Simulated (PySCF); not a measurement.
# C4MoN4O4 (triplet): EPR parameters

What do calculations give for the EPR parameters of C4MoN4O4 (triplet) (`O=C=[N][Mo]([N]=C=O)([N]=C=O)[N]=C=O`)?

Programs: PySCF 2.14.0, with routines of our own; each step states its level. All values are computed. Atoms count from 0.

### Step 1. The system as given

13 atoms, charge 0, multiplicity 3; geometry from: GFN2-xTB.

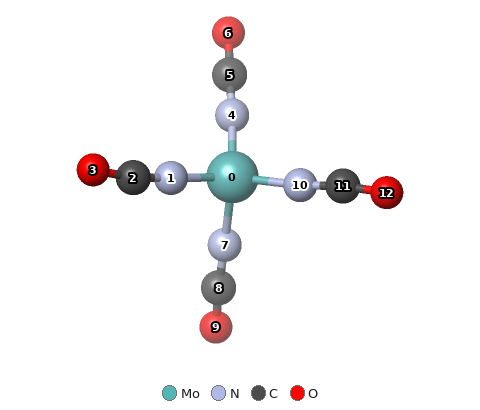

The starting geometry (molybdenum teal, nitrogen light blue, carbon dark grey, oxygen red); sticks join atoms by distance alone.

### Step 2. Geometry optimisation at PBE0-D3(BJ)/def2-SVP

The job: settings as JSON, then the geometry in Å.

```
{"job": {"xc": "PBE0", "basis": "def2-SVP", "d3": "d3bj", "grid": 1, "maxiter": 30, "shake": 0.03, "kind": "geom"}, "charge": 0, "multiplicity": 3}
Mo     0.059910    -0.078230     0.006580
N     -0.015490    -0.022760     1.893880
C     -0.055220    -0.020930     3.074480
O      0.108360    -0.012470     4.249660
N      1.790900    -0.016480    -0.663630
C      2.923110     0.022660    -1.027690
O      4.060790     0.006330    -1.395480
N     -0.848410     1.572110    -0.662120
C     -1.460380     2.554680    -0.990120
O     -2.004120     3.480710    -1.406090
N     -0.936120    -1.562710    -0.611150
C     -1.467170    -2.529060    -1.009130
O     -2.125520    -3.445970    -1.436990
```

Launch:

```sh
> OMP_NUM_THREADS=1 python heavy_run.py task.json out
```

One launch serves the whole session: the jobs run in the order shown.

The program printed:

```text
step   0  E = -739.41803447  max force = 0.103249
step   1  E = -739.43681940  max force = 0.015518
step   2  E = -739.43815672  max force = 0.004720
step   3  E = -739.43829382  max force = 0.003029
step   4  E = -739.43835074  max force = 0.001300
step   5  E = -739.43836791  max force = 0.001294
step   6  E = -739.43836864  max force = 0.000767
step   7  E = -739.43837713  max force = 0.000540
step   8  E = -739.43838521  max force = 0.000566
step   9  E = -739.43839168  max force = 0.000586
step  10  E = -739.43839671  max force = 0.000535
step  11  E = -739.43840035  max force = 0.000560
step  12  E = -739.43840243  max force = 0.000573
step  13  E = -739.43840298  max force = 0.000567
step  14  E = -739.43840312  max force = 0.000567
step  15  E = -739.43840316  max force = 0.000566
step  16  E = -739.43840318  max force = 0.000563
step  17  E = -739.43840319  max force = 0.000565
step  18  E = -739.43840319  max force = 0.000565
step  19  E = -739.43840319  max force = 0.000562
step  20  E = -739.43840320  max force = 0.000566
step  21  E = -739.43840320  max force = 0.000565
step  22  E = -739.43840320  max force = 0.000566
step  23  E = -739.43840320  max force = 0.000564
step  24  E = -739.43840321  max force = 0.000567
step  25  E = -739.43840320  max force = 0.000566
step  26  E = -739.43840321  max force = 0.000567
step  27  E = -739.43840321  max force = 0.000565
step  28  E = -739.43840321  max force = 0.000568
step  29  E = -739.43840321  max force = 0.000567
step  30  E = -739.43840321  max force = 0.000568
optimisation not converged
```

Wall time 21 min (1 thread of Arm Neoverse V2, shared host); peak memory 1.3 GiB.

The steps of the relaxation:

```
step  energy from step 0 (eV)  largest force component (eV/Å)
   0                   0.0000                          5.3093
   1                  -0.5112                          0.7980
   2                  -0.5476                          0.2427
   3                  -0.5513                          0.1558
   4                  -0.5528                          0.0668
   5                  -0.5533                          0.0665
   6                  -0.5533                          0.0394
   7                  -0.5536                          0.0278
   8                  -0.5538                          0.0291
   9                  -0.5539                          0.0301
  10                  -0.5541                          0.0275
  11                  -0.5542                          0.0288
  12                  -0.5542                          0.0295
  13                  -0.5543                          0.0292
  14                  -0.5543                          0.0292
  15                  -0.5543                          0.0291
  16                  -0.5543                          0.0290
  17                  -0.5543                          0.0291
  18                  -0.5543                          0.0291
  19                  -0.5543                          0.0289
  20                  -0.5543                          0.0291
  21                  -0.5543                          0.0291
  22                  -0.5543                          0.0291
  23                  -0.5543                          0.0290
  24                  -0.5543                          0.0292
  25                  -0.5543                          0.0291
  26                  -0.5543                          0.0292
  27                  -0.5543                          0.0291
  28                  -0.5543                          0.0292
  29                  -0.5543                          0.0292
  30                  -0.5543                          0.0292
```

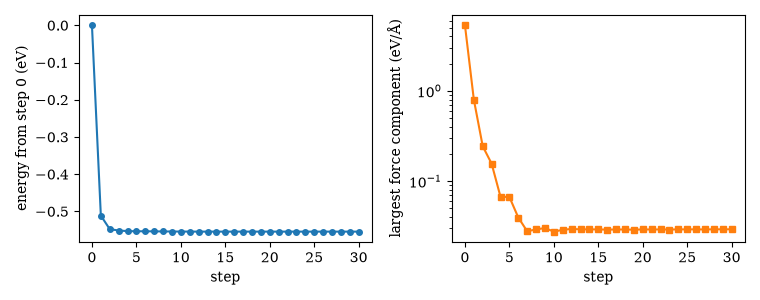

Energy and force, step by step.

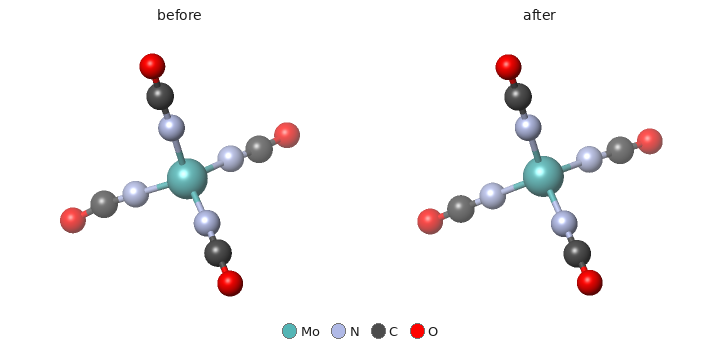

The geometry before (left) and after (right).

Distances of close pairs at the start and the end, largest changes first:

```
   bond  before (Å)  after (Å)  change (Å)
 Mo0–N7       1.999      1.915      -0.084
 Mo0–N4       1.857      1.913      +0.056
C11–O12       1.207      1.166      -0.041
N10–C11       1.172      1.208      +0.036
  C5–O6       1.196      1.166      -0.030
  N1–C2       1.181      1.208      +0.027
 Mo0–N1       1.890      1.915      +0.026
Mo0–N10       1.891      1.915      +0.024
```

The end geometry stands in the next job.

The optimisation stopped before it met its thresholds, so this geometry is not quite a stationary point, and what follows inherits that.

```
                         at the end point                value
rotational constants (GHz, main isotopes)  0.415, 0.412, 0.402
                        dipole moment (D)                 0.13
                                     ⟨S²⟩                2.010
```

### Step 3. EPR parameters: PBE0/pcH-1 Mo:dyall-v2z, spin–orbit

The job: settings as JSON, then the geometry in Å.

```
{"job": {"kind": "hepr", "xc": "PBE0", "basis": {"default": "pcH-1", "Mo": "dyall-v2z"}, "rel": "so"}, "charge": 0, "multiplicity": 3}
Mo    -0.035221    -0.000218     0.021559
N     -0.003277    -0.020763     1.936461
C      0.037851    -0.035210     3.143651
O      0.076650    -0.048928     4.308747
N      1.763099    -0.012102    -0.631730
C      2.900286    -0.017072    -1.038303
O      3.997556    -0.022221    -1.432459
N     -0.912867     1.579475    -0.612867
C     -1.467373     2.580619    -0.999398
O     -2.000325     3.546432    -1.376881
N     -0.942008    -1.553204    -0.636882
C     -1.445579    -2.546296    -1.105215
O     -1.938153    -3.502630    -1.554483
```

With the program's defaults for keys left out, this is: PBE0/pcH-1 Mo:dyall-v2z EPR parameters from three collinear SCF solutions, X2C with spin-orbit coupling, screened-nuclear two-electron part, Gaussian nuclei, gas phase.

The program printed:

```text
spin-free SCF
start: lowest of 5 solutions in x2c-SVPall, at 0.0000 0.0000 0.0000 0.0000 0.0000 Eh above it
final grid: 148040 points
cycle   1  E = -4720.3375984413  dE = -8.281e-01  |g| = 3.604e-01  |ddm| = 8.871e-01
cycle   2  E = -4720.3372541738  dE =  3.443e-04  |g| = 1.039e-01  |ddm| = 5.610e-02
cycle   3  E = -4720.3327242594  dE =  4.530e-03  |g| = 1.274e-01  |ddm| = 1.057e-01
cycle   4  E = -4720.3368263540  dE = -4.102e-03  |g| = 6.232e-02  |ddm| = 1.126e-01
cycle   5  E = -4720.3385968251  dE = -1.770e-03  |g| = 4.817e-03  |ddm| = 4.178e-02
cycle   6  E = -4720.3386059411  dE = -9.116e-06  |g| = 7.826e-04  |ddm| = 3.024e-03
cycle   7  E = -4720.3386060266  dE = -8.552e-08  |g| = 5.165e-04  |ddm| = 6.802e-04
cycle   8  E = -4720.3386061246  dE = -9.806e-08  |g| = 8.132e-05  |ddm| = 2.993e-04
cycle   9  E = -4720.3386061276  dE = -3.002e-09  |g| = 1.333e-05  |ddm| = 5.885e-05
converged SCF energy = -4720.3386061276
two-component SCF, magnetisation along principal axis 1
cycle   1  E = -4720.1219688336  dE = -4.720e+03  |FDS-SDF| = 4.836e+01
cycle   2  E = -4720.6007700768  dE = -4.788e-01  |FDS-SDF| = 1.789e-01
cycle   3  E = -4720.6010483107  dE = -2.782e-04  |FDS-SDF| = 7.220e-03
cycle   4  E = -4720.6010961385  dE = -4.783e-05  |FDS-SDF| = 4.862e-03
cycle   5  E = -4720.6011134609  dE = -1.732e-05  |FDS-SDF| = 3.581e-03
cycle   6  E = -4720.6011329181  dE = -1.946e-05  |FDS-SDF| = 2.847e-03
cycle   7  E = -4720.6011480160  dE = -1.510e-05  |FDS-SDF| = 1.590e-03
cycle   8  E = -4720.6011516561  dE = -3.640e-06  |FDS-SDF| = 8.261e-04
cycle   9  E = -4720.6011526846  dE = -1.028e-06  |FDS-SDF| = 2.355e-04
cycle  10  E = -4720.6011528155  dE = -1.309e-07  |FDS-SDF| = 1.885e-04
cycle  11  E = -4720.6011528628  dE = -4.731e-08  |FDS-SDF| = 8.396e-05
cycle  12  E = -4720.6011528888  dE = -2.598e-08  |FDS-SDF| = 5.359e-05
converged, E = -4720.6011528888
two-component SCF, magnetisation along principal axis 2
cycle   1  E = -4720.1219688336  dE = -4.720e+03  |FDS-SDF| = 4.836e+01
cycle   2  E = -4720.6007700651  dE = -4.788e-01  |FDS-SDF| = 1.789e-01
cycle   3  E = -4720.6010482925  dE = -2.782e-04  |FDS-SDF| = 7.220e-03
cycle   4  E = -4720.6010961192  dE = -4.783e-05  |FDS-SDF| = 4.862e-03
cycle   5  E = -4720.6011134433  dE = -1.732e-05  |FDS-SDF| = 3.581e-03
cycle   6  E = -4720.6011329045  dE = -1.946e-05  |FDS-SDF| = 2.847e-03
cycle   7  E = -4720.6011480124  dE = -1.511e-05  |FDS-SDF| = 1.590e-03
cycle   8  E = -4720.6011516608  dE = -3.648e-06  |FDS-SDF| = 8.268e-04
cycle   9  E = -4720.6011526960  dE = -1.035e-06  |FDS-SDF| = 2.370e-04
cycle  10  E = -4720.6011528298  dE = -1.338e-07  |FDS-SDF| = 1.899e-04
cycle  11  E = -4720.6011528785  dE = -4.870e-08  |FDS-SDF| = 8.515e-05
cycle  12  E = -4720.6011529056  dE = -2.705e-08  |FDS-SDF| = 5.422e-05
converged, E = -4720.6011529056
two-component SCF, magnetisation along principal axis 3
cycle   1  E = -4720.1219688336  dE = -4.720e+03  |FDS-SDF| = 4.836e+01
cycle   2  E = -4720.6007699692  dE = -4.788e-01  |FDS-SDF| = 1.789e-01
cycle   3  E = -4720.6010480235  dE = -2.781e-04  |FDS-SDF| = 7.216e-03
cycle   4  E = -4720.6010957046  dE = -4.768e-05  |FDS-SDF| = 4.859e-03
cycle   5  E = -4720.6011129597  dE = -1.726e-05  |FDS-SDF| = 3.577e-03
cycle   6  E = -4720.6011323268  dE = -1.937e-05  |FDS-SDF| = 2.843e-03
cycle   7  E = -4720.6011473595  dE = -1.503e-05  |FDS-SDF| = 1.588e-03
cycle   8  E = -4720.6011510012  dE = -3.642e-06  |FDS-SDF| = 8.268e-04
cycle   9  E = -4720.6011520454  dE = -1.044e-06  |FDS-SDF| = 2.401e-04
cycle  10  E = -4720.6011521856  dE = -1.402e-07  |FDS-SDF| = 1.926e-04
cycle  11  E = -4720.6011522373  dE = -5.163e-08  |FDS-SDF| = 8.736e-05
cycle  12  E = -4720.6011522663  dE = -2.906e-08  |FDS-SDF| = 5.508e-05
converged, E = -4720.6011522663

g tensor 1.91281 1.91340 1.91529   isotropic 1.91383

Hyperfine (MHz)
atom isotope      a_iso        A1        A2        A3
  0   95Mo      105.52     103.62     106.17     106.77
  1    14N       -7.45      -7.67      -7.37      -7.31
  2    13C       -4.29      -6.97      -3.11      -2.79
  3    17O       -2.43      -6.41      -5.83       4.95
  4    14N       -7.57      -7.82      -7.44      -7.43
  5    13C       -4.38      -7.14      -3.06      -2.96
  6    17O       -2.56      -6.47      -6.30       5.09
  7    14N       -7.47      -7.70      -7.38      -7.32
  8    13C       -4.31      -6.99      -3.16      -2.77
  9    17O       -2.44      -6.50      -5.80       4.97
 10    14N       -7.42      -7.65      -7.35      -7.25
 11    13C       -4.15      -6.84      -2.95      -2.67
 12    17O       -2.47      -6.39      -5.93       4.92

Field gradients (au) and densities at the nuclei (bohr^-3)
atom        Vxx        Vyy        Vzz        centre      nuclear mean
  0 Mo    -0.0020    -0.0216     0.0236      89399.464      87979.566
  1 N     -0.1687    -0.1722     0.3409        205.039        205.034
  2 C      0.1889     0.1930    -0.3820        126.414        126.411
  3 O     -0.3040    -0.3153     0.6193        312.604        312.594
  4 N     -0.1701    -0.1712     0.3413        205.038        205.033
  5 C      0.1899     0.1907    -0.3806        126.412        126.410
  6 O     -0.3097    -0.3119     0.6215        312.603        312.592
  7 N     -0.1691    -0.1722     0.3412        205.039        205.034
  8 C      0.1884     0.1933    -0.3817        126.413        126.411
  9 O     -0.3032    -0.3170     0.6201        312.604        312.593
 10 N     -0.1679    -0.1729     0.3408        205.040        205.035
 11 C      0.1895     0.1926    -0.3821        126.414        126.411
 12 O     -0.3055    -0.3136     0.6192        312.604        312.593
without picture change
  0 Mo                           0.0274                    173378.029
```

It took 24 min on 1 thread of Arm Neoverse V2, shared host; peak memory 2.4 GiB.

In short:

```
quantity   value
  g(iso)  1.9138
```

Mulliken spin populations:

Mo0 1.56; N1 -0.02; C2 0.06; O3 0.07; N4 -0.02; C5 0.06; O6 0.07; N7 -0.02; C8 0.06; O9 0.07; N10 -0.02; C11 0.06; O12 0.07

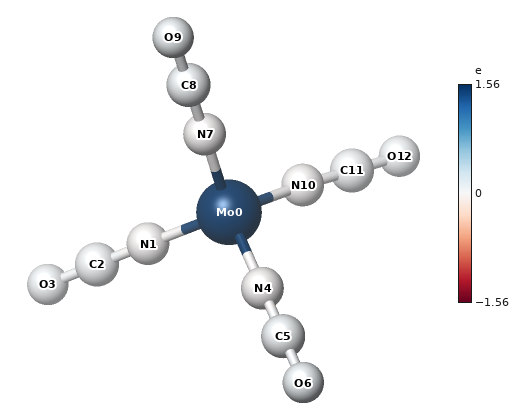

Mulliken spin populations, as colours on the atoms.

### Step 4. Results

```
                                            quantity                                         value
                rotational constants (main isotopes)                          0.42, 0.41, 0.40 GHz
g(iso) (step 3, PBE0/pcH-1 Mo:dyall-v2z, spin–orbit)                                        1.9138
a(iso) (step 3, PBE0/pcH-1 Mo:dyall-v2z, spin–orbit)  95Mo Mo0 105.5, 14N N4 -7.6, 14N N7 -7.5 MHz
```

The start was shaken at random, so part of the energy gained undoes that. Relaxing lowered the energy by 0.554 eV in 30 steps; the close pair that moved most is Mo0–N7, from 1.999 to 1.915 Å. No frequency check was run at this level, so the end point may be a saddle.
